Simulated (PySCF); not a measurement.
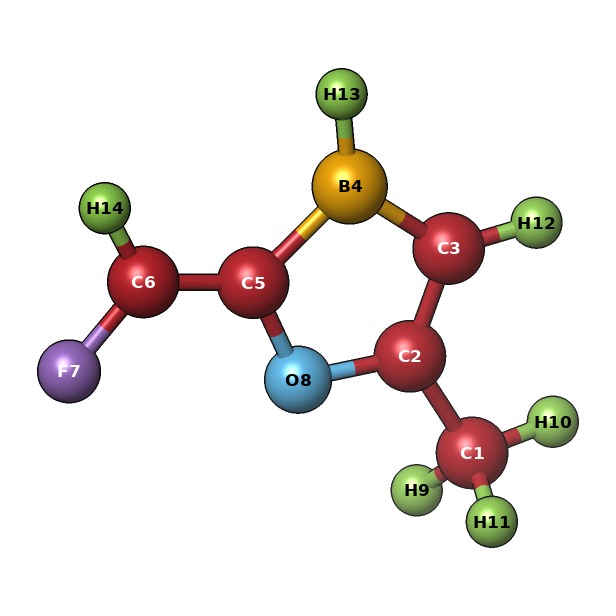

The computed structure is the end point of a GFN2-xTB optimisation. No frequency run is at hand to confirm it as a minimum. Properties computed with B3LYP/pcJ-1 indirect spin-spin coupling, non-relativistic, gas phase (PySCF 2.14.0). Isotopes: 11B, 13C, 19F, 1H, 17O.

Give the spin–spin coupling constants of these pairs, with the number of bonds between them: C3/B4, B4/H13, B4/C5, B4/C6, B4/H12, F7/H14, C1/B4, B4/F7, F7/O8.

| pair | bonds apart | J (Hz) |
| --- | --- | --- |
| C3, B4 | 1 | 66.5 |
| B4, H13 | 1 | 146.3 |
| B4, C5 | 1 | 62.3 |
| B4, C6 | 2 | 14.0 |
| B4, H12 | 2 | 5.7 |
| F7, H14 | 2 | 80.5 |
| C1, B4 | 3 | 2.5 |
| B4, F7 | 3 | 19.0 |
| F7, O8 | 3 | 4.2 |

Density functionals are unreliable for couplings to fluorine, so those rows may be far off.

The geometry is semi-empirical. Around B such bond lengths and angles can be off by a tenth of an ångström or more and by several degrees, and values that hang on the shape move with them.

The B3LYP/pcJ-1 indirect spin-spin coupling run behind this (14 atoms in its input) needed 99 s on one thread (processor not recorded).
